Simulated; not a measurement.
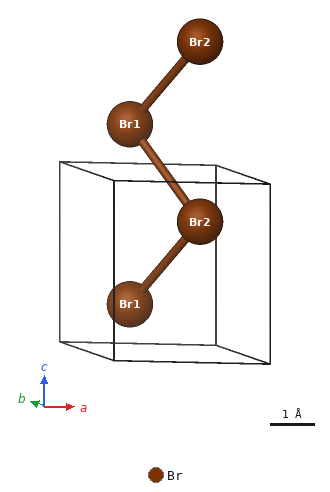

**Figure 1.** The structure as given in the input (ball-and-stick view of the cell of the calculation, repeated 1 × 1 × 2, seen slightly off an axis; atoms are numbered from 1 in the order of the input). An atom can appear more than once, as a periodic image.

## Geometry relaxation of Br (part 1 of 2)

System: Br (P6₃/mmc, 2 atoms in the cell).
Method: DFT, PBEsol, PAW with the program's default frozen-core files, scalar-relativistic, no spin polarisation.

Its volume is 0.92 times that of the source entry. It belongs to a series of runs on one base structure; here: shape and atoms relaxed at 0.92 of the volume. Figures and captions count atoms from 1; the log counts them from 0 in places.

Input file
```yaml
crystal:
  lattice:
    - [3.6392709818, 0.0, 0.0]
    - [-1.819635491, 3.1517011215, 0.0]
    - [0.0, 0.0, 4.1608928198]
  atoms:
    - { symbol: Br, position: [0.3333333333, 0.6666666667, 0.25] }
    - { symbol: Br, position: [0.6666666667, 0.3333333333, 0.75] }
kpoints:
  mp_grid: { grid: [14, 14, 8] }
scf:
  occupations: { method: fermi_dirac, width: 0.1 }
hamiltonian:
  xc: pbesol
  pseudopotentials: { kind: paw }
output:
  forces: true
  stress: true
  write_density: true
  write_potential: true
  elf: true
  volumetric_format: npy
relax:
  f_tol: 0.005
  max_steps: 30
  cell: { stress_tol: 0.04, fix: [volume] }
```

Command:
```bash
dft run input.yaml --threads 1 --pin off --max-ram 2048MiB --backend cpu --events-out ev --progress --plain --runs-dir out
```

What the program printed
```
Engine: dft, aarch64-unknown-linux-gnu
Pseudopotentials: kind: paw
Pseudopotential: Br, paw, valence charge 7, recommended cutoff 420 eV (normal), Br.paw
Functional definition: PBEsol
  exchange = pbesol_x
  correlation = pbesol_c
Crystal: 2 atoms, lattice volume = 47.725 Å³
Basis set: ecut = 420 eV, 937 PW (Γ), exchange–correlation on 50×50×60 points (8 copies of the dense FFT grid, shifted against one another)
Bands: 11, of which v1, the nominal top of the filled ones, is band 7 counted from 1 (6 counted from 0)
Symmetry: 24 space group operations
Space group: P63/mmc (ITA 194), of the structure as read, at distance tolerance 3.6e-5 Å
k-points: 120 of 1568
Non-local potential: Br, projectors of the file, l = 0: 2, l = 1: 2, l = 2: 2
PAW form: soft (Blöchl's): semilocal exchange-correlation on the pseudo side does not see the compensation charge
PAW frozen core: Br, regenerated for the run's functional, and the local potential with it (the file was generated under x = pbe(κ = 0.804, μ = 0.2195149727645171), c = pbe(β = 0.06672455060314922))
PAW one-centre angular grid: Br, 110 points (default); XC on 64 Gauss nodes
Initial density: superposition of atomic densities (neutral atoms: chi_scale 0, normalization atom), corrected by the library's trained network
Initial wavefunctions: pseudopotential atomic-orbital guess
Functional: x = pbesol(κ = 0.804, μ = 0.12345679012345678), c = pbesol(β = 0.046)
SCF iter   1: F=—  HF=-5472.061676 eV  |F-HF|=—  |Δ(HF+E_count)|=         —  Δρ=4.52e-3  dr2=7.93e-3  ethr=1.77e-3  ⟨swp⟩=7.1  Hψ=9140  notcnv=0
preconditioner: auto → none  [metal: Δε(μ)=0.013 eV  Ē_g=12.874 eV  σ=0.100 eV  W_gap=0.03  n_scr=8 (ndim 8)  ℏωp=20.1 eV  f_vac=0.000  D(μ)=2.12/eV (n_scr^D=20)  sad-step TF]
SCF iter   2: F=—  HF=-5472.060967 eV  |F-HF|=—  |Δ(HF+E_count)|=   7.09e-4  Δρ=2.47e-3  dr2=2.78e-3  ethr=5.66e-5  ⟨swp⟩=2.3  Hψ=2699  notcnv=0
SCF iter   3: F=—  HF=-5472.061035 eV  |F-HF|=—  |Δ(HF+E_count)|=   6.86e-5  Δρ=2.36e-4  dr2=1.92e-5  ethr=1.99e-5  ⟨swp⟩=2.5  Hψ=2223  notcnv=0
SCF iter   4: F=—  HF=-5472.061055 eV  |F-HF|=—  |Δ(HF+E_count)|=   1.99e-5  Δρ=6.52e-5  dr2=1.85e-6  ethr=1.37e-7  ⟨swp⟩=2.2  Hψ=2216  notcnv=0
iter 5 did not close the SCF: its close was put off for the readings that it lacked (scf_convergence_deferred on its scf_iter line)
SCF iter   5: F=-5472.061055 eV  HF=-5472.061055 eV  |F-HF|=1.41e-9  |Δ(HF+E_count)|=   1.56e-7  Δρ=6.63e-6  dr2=1.24e-8  ethr=1.32e-8  ⟨swp⟩=2.2  Hψ=2148  notcnv=0
SCF iter   6: F=-5472.061055 eV  HF=-5472.061055 eV  |F-HF|=1.59e-10  |Δ(HF+E_count)|=   4.15e-9  Δρ=8.98e-7  dr2=3.68e-10  ethr=8.84e-11  ⟨swp⟩=6.7  Hψ=8769  notcnv=0
SCF 1 converged in 6 iterations: F = -5472.061055 eV  dr2 = 3.68e-10
  greatest PAW one-centre occupation: 0.930 electrons in one spin orbital (limit 2), on the Br atom at site 1 (counted from 0), in its partial waves of l = 0
relax step   1: F+E_penalty+E_count = -5472.06105528 eV  Δ(F+E_penalty+E_count) = +0.000e0 eV  max|allowed force component| = 1.850e-17 eV/Å  Δτ_max = 0.0000 Å  P = +3.995 GPa  Ω = 47.725 Å³  fix = [volume]  reactions: volume +3.995 GPa  (6 SCF iters, dr2 threshold 1.00e-7 eV, accepted)
Basis set: ecut = 420 eV, 915 PW (Γ), exchange–correlation on 50×50×60 points (8 copies of the dense FFT grid, shifted against one another)
Initial density: handed on by an earlier stage of this run
Initial wavefunctions: those handed on with the density
iter 1 solved again at ethr=4.97e-6 eV; its pass at ethr=3.10e-3 eV (dr2=6.96e-4 eV) is discarded
SCF iter   1: F=—  HF=-5472.072152 eV  |F-HF|=—  |Δ(HF+E_count)|=         —  Δρ=1.17e-3  dr2=5.59e-4  ethr=4.97e-6  ⟨swp⟩=2.8  Hψ=11817  notcnv=0
preconditioner: auto → none  [metal: Δε(μ)=0.008 eV  Ē_g=12.849 eV  σ=0.100 eV  W_gap=0.02  n_scr=8 (ndim 8)  ℏωp=20.1 eV  f_vac=0.000  D(μ)=2.17/eV (n_scr^D=20)]
SCF iter   2: F=—  HF=-5472.071980 eV  |F-HF|=—  |Δ(HF+E_count)|=   1.72e-4  Δρ=4.22e-4  dr2=5.72e-5  ethr=3.99e-6  ⟨swp⟩=2.0  Hψ=2155  notcnv=0
SCF iter   3: F=—  HF=-5472.071978 eV  |F-HF|=—  |Δ(HF+E_count)|=   1.45e-6  Δρ=7.84e-5  dr2=1.48e-6  ethr=4.08e-7  ⟨swp⟩=2.0  Hψ=2188  notcnv=0
iter 4 did not close the SCF: its close was put off for the readings that it lacked (scf_convergence_deferred on its scf_iter line)
SCF iter   4: F=-5472.071979 eV  HF=-5472.071979 eV  |F-HF|=2.12e-9  |Δ(HF+E_count)|=   6.55e-7  Δρ=4.26e-6  dr2=6.26e-9  ethr=1.06e-8  ⟨swp⟩=1.9  Hψ=1954  notcnv=0
iter 5 did not close the SCF: its close was put off for the readings that it lacked (scf_convergence_deferred on its scf_iter line)
SCF iter   5: F=-5472.071979 eV  HF=-5472.071979 eV  |F-HF|=5.00e-11  |Δ(HF+E_count)|=  7.02e-10  Δρ=6.73e-7  dr2=1.09e-10  ethr=4.47e-11  ⟨swp⟩=2.5  Hψ=2358  notcnv=0
SCF iter   6: F=-5472.071979 eV  HF=-5472.071979 eV  |F-HF|=1.82e-12  |Δ(HF+E_count)|=  5.28e-11  Δρ=1.05e-7  dr2=2.34e-12  ethr=1.00e-12  ⟨swp⟩=5.1  Hψ=7341  notcnv=0
SCF 2 converged in 6 iterations: F = -5472.071979 eV  dr2 = 2.34e-12
relax step   2: F+E_penalty+E_count = -5472.07197890 eV  Δ(F+E_penalty+E_count) = -1.092e-2 eV  max|allowed force component| = 6.014e-17 eV/Å  Δτ_max = 0.0000 Å  P = +3.202 GPa  Ω = 47.725 Å³  energy of the carried Pulay correction = -5.350e-6 eV  fix = [volume]  reactions: volume +3.202 GPa  (6 SCF iters, dr2 threshold 2.00e-7 eV, accepted)
Basis set: ecut = 420 eV, 921 PW (Γ), exchange–correlation on 50×50×60 points (8 copies of the dense FFT grid, shifted against one another)
iter 1 solved again at ethr=5.36e-7 eV; its pass at ethr=3.10e-3 eV (dr2=7.50e-5 eV) is discarded
SCF iter   1: F=—  HF=-5472.072353 eV  |F-HF|=—  |Δ(HF+E_count)|=         —  Δρ=2.33e-4  dr2=2.43e-5  ethr=5.36e-7  ⟨swp⟩=3.0  Hψ=10576  notcnv=0
preconditioner: auto → none  [metal: Δε(μ)=0.017 eV  Ē_g=12.850 eV  σ=0.100 eV  W_gap=0.04  n_scr=8 (ndim 8)  ℏωp=20.1 eV  f_vac=0.000  D(μ)=2.19/eV (n_scr^D=20)]
SCF iter   2: F=—  HF=-5472.072349 eV  |F-HF|=—  |Δ(HF+E_count)|=   3.55e-6  Δρ=8.68e-5  dr2=2.52e-6  ethr=1.74e-7  ⟨swp⟩=2.2  Hψ=2192  notcnv=0
iter 3 did not close the SCF: its close was put off for the readings that it lacked (scf_convergence_deferred on its scf_iter line)
SCF iter   3: F=-5472.072349 eV  HF=-5472.072349 eV  |F-HF|=3.37e-8  |Δ(HF+E_count)|=   1.14e-7  Δρ=1.84e-5  dr2=7.90e-8  ethr=1.80e-8  ⟨swp⟩=2.0  Hψ=2189  notcnv=0
iter 4 did not close the SCF: its close was put off for the readings that it lacked (scf_convergence_deferred on its scf_iter line)
SCF iter   4: F=-5472.072349 eV  HF=-5472.072349 eV  |F-HF|=2.73e-11  |Δ(HF+E_count)|=   3.44e-8  Δρ=4.61e-7  dr2=5.62e-11  ethr=5.65e-10  ⟨swp⟩=1.7  Hψ=1755  notcnv=0
iter 5 did not close the SCF: its close was put off for the readings that it lacked (scf_convergence_deferred on its scf_iter line)
SCF iter   5: F=-5472.072349 eV  HF=-5472.072349 eV  |F-HF|=9.09e-13  |Δ(HF+E_count)|=  9.09e-12  Δρ=7.44e-8  dr2=8.22e-13  ethr=1.00e-12  ⟨swp⟩=2.7  Hψ=2470  notcnv=0
SCF iter   6: F=-5472.072349 eV  HF=-5472.072349 eV  |F-HF|=1.82e-12  |Δ(HF+E_count)|=    0.00e0  Δρ=8.72e-9  dr2=1.58e-14  ethr=1.00e-12  ⟨swp⟩=4.7  Hψ=6083  notcnv=0
SCF 3 converged in 6 iterations: F = -5472.072349 eV  dr2 = 1.58e-14
relax step   3: F+E_penalty+E_count = -5472.07234920 eV  Δ(F+E_penalty+E_count) = -3.703e-4 eV  max|allowed force component| = 5.089e-17 eV/Å  Δτ_max = 0.0000 Å  P = +3.036 GPa  Ω = 47.725 Å³  energy of the carried Pulay correction = -6.558e-6 eV  fix = [volume]  reactions: volume +3.036 GPa  (6 SCF iters, dr2 threshold 2.00e-7 eV, accepted)
Basis set: ecut = 420 eV, 921 PW (Γ), exchange–correlation on 48×48×60 points (8 copies of the dense FFT grid, shifted against one another)
Initial wavefunctions: pseudopotential atomic-orbital guess (no wavefunctions were taken with the density)
iter 1 solved again at ethr=7.21e-8 eV; its pass at ethr=3.10e-3 eV (dr2=1.01e-5 eV) is discarded
SCF iter   1: F=—  HF=-5472.072334 eV  |F-HF|=—  |Δ(HF+E_count)|=         —  Δρ=2.90e-5  dr2=4.60e-8  ethr=7.21e-8  ⟨swp⟩=4.4  Hψ=13797  notcnv=0
preconditioner: auto → none  [metal: Δε(μ)=0.017 eV  Ē_g=12.852 eV  σ=0.100 eV  W_gap=0.04  n_scr=8 (ndim 8)  ℏωp=20.1 eV  f_vac=0.000  D(μ)=2.19/eV (n_scr^D=20)]
SCF iter   2: F=—  HF=-5472.072341 eV  |F-HF|=—  |Δ(HF+E_count)|=   7.62e-6  Δρ=1.43e-5  dr2=1.00e-8  ethr=3.29e-10  ⟨swp⟩=2.6  Hψ=2275  notcnv=0
SCF iter   3: F=—  HF=-5472.072341 eV  |F-HF|=—  |Δ(HF+E_count)|=   6.60e-8  Δρ=1.06e-6  dr2=5.64e-11  ethr=7.16e-11  ⟨swp⟩=2.2  Hψ=2171  notcnv=0
iter 4 did not close the SCF: its close was put off for the readings that it lacked (scf_convergence_deferred on its scf_iter line)
SCF iter   4: F=-5472.072341 eV  HF=-5472.072341 eV  |F-HF|=9.09e-13  |Δ(HF+E_count)|=  4.23e-10  Δρ=8.20e-8  dr2=7.18e-13  ethr=1.00e-12  ⟨swp⟩=2.5  Hψ=2306  notcnv=0
iter 5 did not close the SCF: its close was put off for the readings that it lacked (scf_convergence_deferred on its scf_iter line)
SCF iter   5: F=-5472.072341 eV  HF=-5472.072341 eV  |F-HF|=9.09e-13  |Δ(HF+E_count)|=  1.82e-12  Δρ=2.83e-9  dr2=2.64e-15  ethr=1.00e-12  ⟨swp⟩=1.0  Hψ=1320  notcnv=0
iter 6 did not close the SCF: its close was put off for the readings that it lacked (scf_convergence_deferred on its scf_iter line)
SCF iter   6: F=-5472.072341 eV  HF=-5472.072341 eV  |F-HF|=9.09e-13  |Δ(HF+E_count)|=    0.00e0  Δρ=6.58e-10  dr2=7.73e-17  ethr=1.00e-12  ⟨swp⟩=1.0  Hψ=1320  notcnv=0
iter 7 did not close the SCF: its close was put off for the readings that it lacked (scf_convergence_deferred on its scf_iter line)
SCF iter   7: F=-5472.072341 eV  HF=-5472.072341 eV  |F-HF|=0.00e0  |Δ(HF+E_count)|=  9.09e-13  Δρ=2.99e-10  dr2=1.95e-17  ethr=1.00e-12  ⟨swp⟩=1.0  Hψ=1320  notcnv=0
SCF iter   8: F=-5472.072341 eV  HF=-5472.072341 eV  |F-HF|=1.82e-12  |Δ(HF+E_count)|=  1.82e-12  Δρ=1.81e-10  dr2=8.53e-18  ethr=1.00e-12  ⟨swp⟩=2.9  Hψ=4425  notcnv=0
SCF 4 converged in 8 iterations: F = -5472.072341 eV  dr2 = 8.53e-18
relax step   4: F+E_penalty+E_count = -5472.07234135 eV  Δ(F+E_penalty+E_count) = +7.849e-6 eV  max|allowed force component| = 3.701e-17 eV/Å  Δτ_max = 0.0000 Å  P = +3.036 GPa  Ω = 47.725 Å³  fix = [volume]  reactions: volume +3.036 GPa  stress off target by 5.88e-3 GPa on what of the cell is left free  SCF on the basis re-selected at this cell (its energy is not comparable with the rows above)  (8 SCF iters)
```

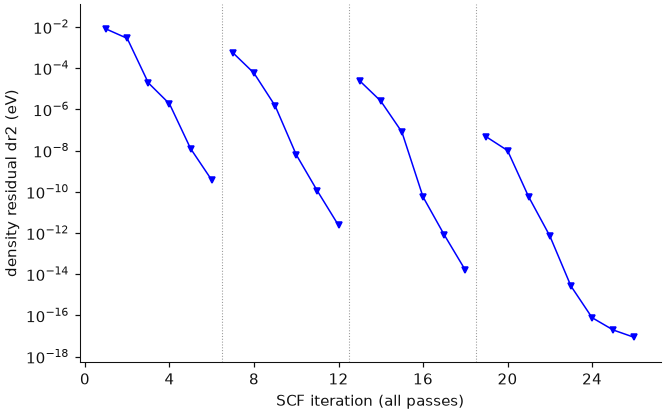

**Figure 2.** Convergence of the self-consistent field: density residual dr2 against the SCF iteration. The dotted lines part the SCF passes of the relaxation: geometry steps, rejected trials and re-solves on a re-selected basis. The passes take 6, 6, 6 and 8 iterations.

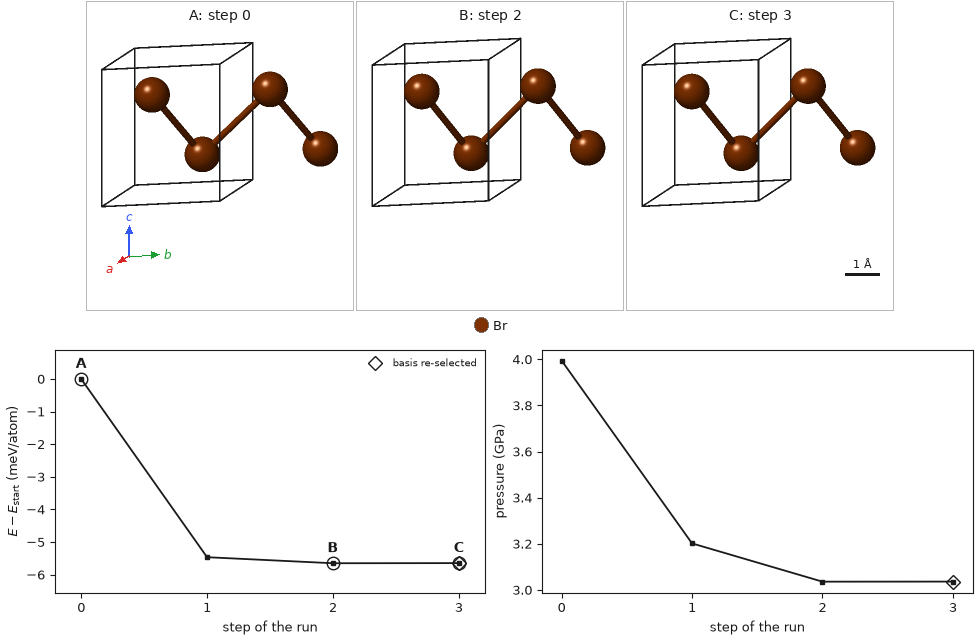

**Figure 3.** Frames of the relaxation (ball-and-stick view of the cell of the calculation, repeated 1 × 2 × 1, seen slightly off an axis) above the curves, on which the letters mark them (the first geometry is step 0 here and step 1 in the log).

Cost: the run behind this (2 atoms in its input) needed 18 s (wall time) on one thread of Arm Neoverse V1, with a peak memory of 0.35 GiB. The host was shared, and the program was a development build.
